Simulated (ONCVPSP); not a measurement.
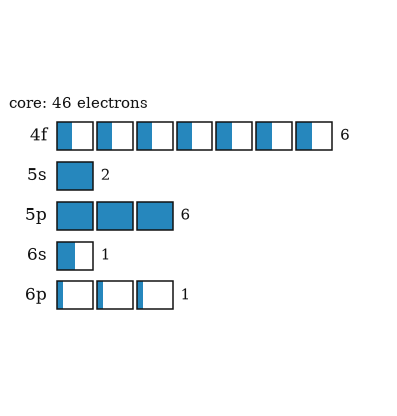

Fig. 1: The valence shells of the reference configuration: a box for each of the 2l + 1 orbitals, shaded by the share of the shell that is filled, with the electron count at the right.

# Pseudopotential generation for Sm

Samarium (Sm, Z = 62), core [Kr] 4d10, reference valence 4f6 5s2 5p6 6s1 6p1, valence charge 16. Level asked for: ONCV potential, LDA (Perdew-Wang 92), scalar-relativistic, made with ONCVPSP 4.0.1.

### Input
```
# ATOM AND REFERENCE CONFIGURATION
# atsym  z   nc   nv     iexc    psfile
  Sm 62.00    9    5  -001012      upf
#
#   n    l    f
    1    0    2.00
    2    0    2.00
    2    1    6.00
    3    0    2.00
    3    1    6.00
    3    2   10.00
    4    0    2.00
    4    1    6.00
    4    2   10.00
    4    3    6.00
    5    0    2.00
    5    1    6.00
    6    0    1.00
    6    1    1.00
#
# PSEUDOPOTENTIAL AND OPTIMIZATION
# lmax
    3
#
#   l,   rc,      ep,       ncon, nbas, qcut
    0    2.30    0.00    4    9    6.40
    1    2.25    0.00    4    8    5.20
    2    2.15    0.22    4    8    4.00
    3    0.80    0.00    3    6   12.80
#
# LOCAL POTENTIAL
# lloc, lpopt,  rc(5),   dvloc0
    4    5    0.70    4.00
#
# VANDERBILT-KLEINMAN-BYLANDER PROJECTORs
# l, nproj, debl
    0    2    3.10
    1    2    1.20
    2    2    2.20
    3    2    1.10
#
# MODEL CORE CHARGE
# icmod, fcfact, rcfact
    3    4.00    1.15
#
# LOG DERIVATIVE ANALYSIS
# epsh1, epsh2, depsh
   -3.00    5.00    0.02
#
# OUTPUT GRID
# rlmax, drl
    6.00    0.01
#
# TEST CONFIGURATIONS
# ncnf
    4
# nvcnf
#   n    l    f
    5
    4    3    6.00
    5    0    2.00
    5    1    6.00
    6    0    2.00
    6    1    0.00
#
    5
    4    3    6.00
    5    0    2.00
    5    1    6.00
    6    0    1.00
    6    1    0.00
#
    5
    4    3    6.00
    5    0    2.00
    5    1    6.00
    6    0    0.00
    6    1    0.00
#
    6
    4    3    6.00
    5    0    2.00
    5    1    6.00
    6    0    1.50
    6    1    0.00
    5    2    0.50
#
```

Hardware: 1 CPU thread, shared host.

Command:
```bash
oncvpsp.x < Sm.dat > Sm.out
```

### Log (extracts)
```
ONCVPSP  (Optimized Norm-Conservinng Vanderbilt PSeudopotential)
scalar-relativistic version 4.0.1

#   n    l    f        energy (Ha)
    1    0    2.00    -1.7138493E+03
    2    0    2.00    -2.8013809E+02
    2    1    6.00    -2.5000911E+02
    3    0    2.00    -6.1393421E+01
    3    1    6.00    -5.1974890E+01
    3    2   10.00    -3.9194999E+01
    4    0    2.00    -1.2218265E+01
    4    1    6.00    -9.1211928E+00
    4    2   10.00    -4.7758684E+00
    4    3    6.00    -1.4542397E-01
    5    0    2.00    -1.6436052E+00
    5    1    6.00    -9.0543619E-01
    6    0    1.00    -1.6411031E-01
    6    1    1.00    -6.7635189E-02

Reference configufation results
  iterations    33
  all-electron total energy (Ha)   -1.04199047D+04

Begin loop to  construct optimized pseudo wave functions
and semi-local pseudopoentials for all angular momenta

Calculating optimized projector #   1

 for l=   0

    Fraction of norm inside rc  0.954309
    Optimizing pswf for qcut=   6.40 a_B^-1,  ecut=  20.49 Ha
    Residual kinetic energy error=  2.49D-08 Ha

    Energy error per electron        Cutoff
         Ha          eV             Ha
         0.01000     0.27211        8.77
         0.00100     0.02721       12.01
         0.00010     0.00272       14.50
         0.00001     0.00027       16.47

Calculating optimized projector #   2

 for l=   0

    Fraction of norm inside rc  0.066908
    Optimizing pswf for qcut=   6.40 a_B^-1,  ecut=  20.49 Ha
    Residual kinetic energy error=  3.33D-08 Ha

    Energy error per electron        Cutoff
         Ha          eV             Ha
         0.01000     0.27211        6.37
         0.00100     0.02721       10.65
         0.00010     0.00272       13.65
         0.00001     0.00027       16.12

Calculating optimized projector #   1

 for l=   1

    Fraction of norm inside rc  0.853621
    Optimizing pswf for qcut=   5.20 a_B^-1,  ecut=  13.54 Ha
    Residual kinetic energy error=  1.00D-05 Ha

    Energy error per electron        Cutoff
         Ha          eV             Ha
         0.01000     0.27211        4.59
         0.00100     0.02721        5.95
         0.00010     0.00272       10.59
         0.00001     0.00027       14.42

Calculating optimized projector #   2

 for l=   1

    Fraction of norm inside rc  0.028913
    Optimizing pswf for qcut=   5.20 a_B^-1,  ecut=  13.54 Ha
    Residual kinetic energy error=  3.19D-06 Ha

    Energy error per electron        Cutoff
         Ha          eV             Ha
         0.01000     0.27211        3.07
         0.00100     0.02721        4.71
         0.00010     0.00272        7.08
         0.00001     0.00027       12.10

WARNING wellstate: moderately localized bound state found for n= 5 l=  2
WARNING scattering state with energy  0.05000000
WARNING will be used for the first projector

   Wellstate for l =  2  n =  6
     eigenvalue =   0.0500
     asymptotic potential =   0.5500
     half-point radius = 19.3443

   Wellstate for l =  2  n =  7
     eigenvalue =   2.2500
     asymptotic potential =   2.7500
     half-point radius =  4.0023

Calculating optimized projector #   1

 for l=   2

    Fraction of norm inside rc  0.061606
    Optimizing pswf for qcut=   4.00 a_B^-1,  ecut=   8.01 Ha
    Residual kinetic energy error=  7.90D-05 Ha

    Energy error per electron        Cutoff
         Ha          eV             Ha
         0.01000     0.27211        3.59
         0.00100     0.02721        5.88
         0.00010     0.00272        7.80
         0.00001     0.00027       14.49

Calculating optimized projector #   2

 for l=   2

    Fraction of norm inside rc  0.133421
    Optimizing pswf for qcut=   4.00 a_B^-1,  ecut=   8.01 Ha
    Residual kinetic energy error=  2.95D-03 Ha

    Energy error per electron        Cutoff
         Ha          eV             Ha
         0.01000     0.27211        7.02
         0.00100     0.02721        9.11
         0.00010     0.00272       16.09
         0.00001     0.00027       27.64

   Wellstate for l =  3  n =  5
     eigenvalue =   0.9546
     asymptotic potential =   1.4546
     half-point radius =  3.6119

Calculating optimized projector #   1

 for l=   3

    Fraction of norm inside rc  0.461388
    Optimizing pswf for qcut=  12.82 a_B^-1,  ecut=  82.19 Ha
    Residual kinetic energy error=  1.02D-01 Ha

    Energy error per electron        Cutoff
         Ha          eV             Ha
         0.01000     0.27211      230.18
         0.00100     0.02721      371.29

Calculating optimized projector #   2

 for l=   3

    Fraction of norm inside rc  0.059803
    Optimizing pswf for qcut=  12.82 a_B^-1,  ecut=  82.19 Ha
    Residual kinetic energy error=  1.71D-02 Ha

    Energy error per electron        Cutoff
         Ha          eV             Ha
         0.01000     0.27211       87.86
         0.00100     0.02721      297.30
         0.00010     0.00272      478.13

Construct Vanderbilt / Kleinmman-Bylander projectors

B matrix Hermiticity error, ll=   0
   1   2    1.1340E-04

  Orthonormal projector coefficients  1.9204E+01  1.3921E+00

B matrix Hermiticity error, ll=   1
   1   2    3.8404E-05

  Orthonormal projector coefficients  1.3749E+01  6.8969E-01

B matrix Hermiticity error, ll=   2
   1   2    6.1785E-05

  Orthonormal projector coefficients  9.1244E+00  6.5174E-01

B matrix Hermiticity error, ll=   3
   1   2    2.0790E-04

  Orthonormal projector coefficients -1.0374E+02 -1.3584E+01

Model core correction analysis
  based on d2Exc/dn_idn_j

d2excae - all-electron derivatives

   -1.746896D-02   -1.253712D-02   -9.969799D-03   -1.823620D-03
   -7.954570D-04
   -1.253691D-02   -2.305094D-02   -2.051120D-02   -1.978392D-03
   -8.986074D-04
   -9.969601D-03   -2.051118D-02   -2.085391D-02   -3.712861D-03
   -1.319915D-03
   -1.823088D-03   -1.978233D-03   -3.711975D-03   -2.517081D-02
   -1.901443D-02
   -7.952965D-04   -8.986159D-04   -1.319821D-03   -1.901109D-02
   -2.306949D-02

d2excps - pseudofunction derivatives with no core correction

   -4.686953D-02   -2.196080D-02   -1.532294D-02   -2.646839D-03
   -1.127714D-03
   -2.196116D-02   -2.615457D-02   -2.267375D-02   -2.255828D-03
   -1.025920D-03
   -1.532308D-02   -2.267379D-02   -2.232959D-02   -3.907659D-03
   -1.407972D-03
   -2.646386D-03   -2.255685D-03   -3.906777D-03   -2.520336D-02
   -1.903000D-02
   -1.127583D-03   -1.025937D-03   -1.407881D-03   -1.902667D-02
   -2.307789D-02

rms 2nd derivative error    6.700302E-03

rmatch, rhocmatch    0.9850    8.7071

Teter function model core charge with specified parameters

d2excps - pseudofunction derivatives with core correction

   -3.506352D-02   -1.840031D-02   -1.343499D-02   -2.321381D-03
   -1.005421D-03
   -1.840026D-02   -2.407766D-02   -2.142645D-02   -2.085333D-03
   -9.508246D-04
   -1.343489D-02   -2.142643D-02   -2.153219D-02   -3.808539D-03
   -1.360948D-03
   -2.320874D-03   -2.085177D-03   -3.807653D-03   -2.518866D-02
   -1.902384D-02
   -1.005271D-03   -9.508348D-04   -1.360855D-03   -1.902051D-02
   -2.307506D-02

rms 2nd derivative error    4.030702E-03

Pseudoatom total energy  -81.459777

Diagnostic tests using Vanderbilt-Kleinman-Bylander pseudopotentials
  1 or more projectors used as specified by nproj input data

   l    rcore       rmatch      e in        delta e   norm test  slope test

   0   2.3032327   2.3731639  -1.6436052   0.0000007   1.0001205   1.0001144
   0   2.3032327   2.3731639  -0.1641103   0.0000012   1.0000228   1.0000189

   1   2.2622671   2.3309545  -0.9054362  -0.0000009   1.0000894   1.0000953
   1   2.2622671   2.3309545  -0.0676352   0.0000009   1.0000292   1.0000261

   2   2.1565525   2.2220301   0.0500000   0.0000020   1.0000653   1.0000653
   2   2.1565525   2.2220301   2.2500000   0.0000188   1.0004429   1.0004429

   3   0.8036986   0.8281006  -0.1454240  -0.0008153   1.0000428   0.9977150
   3   0.8036986   0.8281006   0.9545760  -0.0021482   1.0005829   1.0005829

 Testing for bound ghosts
   n   l    E NL Schr. Eq   E Basis Diag.   E Cutoff

       0                      -21.728933     66.16  WARNING - GHOST(-)
   1   0       -1.643604       -1.643598     66.16
   2   0       -0.164109       -0.140000     66.16

       1                       -7.176105     59.32  WARNING - GHOST(-)
   2   1       -0.905437       -0.905425     59.32
   3   1       -0.067634        0.009951     59.32

   3   2       -0.103912       -0.091444     73.96

   4   3       -0.146239       -0.082932    332.96

 Testing for highly-localized positive-energy ghosts
       l    <radius>/rc     E Basis Diag.   E Cutoff

       0        0.838498        4.420575     66.16  WARNING - GHOST(+)

       2        0.261429        3.032296     73.96  WARNING - GHOST(+)

       3        0.578454      118.142014    332.96  WARNING - GHOST(+)

Test configuration 0

   n   l     f        eae           eps        diff
   1   0  2.0000-1713.84928274
   2   0  2.0000 -280.13808871
   2   1  6.0000 -250.00911119
   3   0  2.0000  -61.39342136
   3   1  6.0000  -51.97488976
   3   2 10.0000  -39.19499878
   4   0  2.0000  -12.21826516
   4   1  6.0000   -9.12119285
   4   2 10.0000   -4.77586838
   4   3  6.0000   -0.14542397   -0.14623931   -8.15D-04
   5   0  2.0000   -1.64360518   -1.64360445    7.31D-07
   5   1  6.0000   -0.90543619   -0.90543712   -9.27D-07
   6   0  1.0000   -0.16411031   -0.16410909    1.22D-06
   6   1  1.0000   -0.06763519   -0.06763433    8.64D-07

    Total energies and differences
      AE_ref= -1.04199047D+04  AE_tst= -1.04199047D+04  dif=  0.00D+00
      PS_ref= -8.14597773D+01  PS_tst= -8.14597773D+01  dif= -1.42D-13
      PSP excitation error=  1.42D-13

Test configuration 1

   n   l     f        eae           eps        diff
   1   0  2.0000-1713.80170275
   2   0  2.0000 -280.09095921
   2   1  6.0000 -249.96194935
   3   0  2.0000  -61.34693434
   3   1  6.0000  -51.92839324
   3   2 10.0000  -39.14843123
   4   0  2.0000  -12.17138602
   4   1  6.0000   -9.07420204
   4   2 10.0000   -4.72869248
   4   3  6.0000   -0.09804362   -0.09871051   -6.67D-04
   5   0  2.0000   -1.59468649   -1.59477981   -9.33D-05
   5   1  6.0000   -0.85713481   -0.85718355   -4.87D-05
   6   0  2.0000   -0.13676423   -0.13676427   -4.26D-08

    Total energies and differences
      AE_ref= -1.04199047D+04  AE_tst= -1.04199982D+04  dif= -9.35D-02
      PS_ref= -8.14597773D+01  PS_tst= -8.15531613D+01  dif= -9.34D-02
      PSP excitation error= -1.38D-04

Test configuration 2

   n   l     f        eae           eps        diff
   1   0  2.0000-1714.02969378
   2   0  2.0000 -280.31787033
   2   1  6.0000 -250.18899629
   3   0  2.0000  -61.57247086
   3   1  6.0000  -52.15395898
   3   2 10.0000  -39.37412686
   4   0  2.0000  -12.39748236
   4   1  6.0000   -9.30049500
   4   2 10.0000   -4.95530319
   4   3  6.0000   -0.32495838   -0.32578005   -8.22D-04
   5   0  2.0000   -1.82399725   -1.82403114   -3.39D-05
   5   1  6.0000   -1.08559064   -1.08566472   -7.41D-05
   6   0  1.0000   -0.31886942   -0.31886966   -2.40D-07

    Total energies and differences
      AE_ref= -1.04199047D+04  AE_tst= -1.04197720D+04  dif=  1.33D-01
      PS_ref= -8.14597773D+01  PS_tst= -8.13272007D+01  dif=  1.33D-01
      PSP excitation error=  6.97D-05

Test configuration 3

   n   l     f        eae           eps        diff
   1   0  2.0000-1714.29529892
   2   0  2.0000 -280.58167255
   2   1  6.0000 -250.45299677
   3   0  2.0000  -61.83413885
   3   1  6.0000  -52.41566922
   3   2 10.0000  -39.63603759
   4   0  2.0000  -12.65989930
   4   1  6.0000   -9.56318857
   4   2 10.0000   -5.21843285
   4   3  6.0000   -0.58805116   -0.58913208   -1.08D-03
   5   0  2.0000   -2.09018958   -2.09011473    7.48D-05
   5   1  6.0000   -1.34951500   -1.34958848   -7.35D-05

    Total energies and differences
      AE_ref= -1.04199047D+04  AE_tst= -1.04193571D+04  dif=  5.48D-01
      PS_ref= -8.14597773D+01  PS_tst= -8.09122106D+01  dif=  5.48D-01
      PSP excitation error= -3.45D-05

Test configuration 4

sratom123: lschfb convergence ERROR n,l,iter=   4   3   4
```

### Outcome

| quantity | value |
| --- | --- |
| outcome | ended with an error |
| wall time | 4.7 s |

### What went wrong

The generator stopped with the message “sratom123: lschfb convergence ERROR n,l,iter= 4 3 4”. In words: the all-electron bound-state solver failed for one shell. It was at work on the f channel when it stopped.
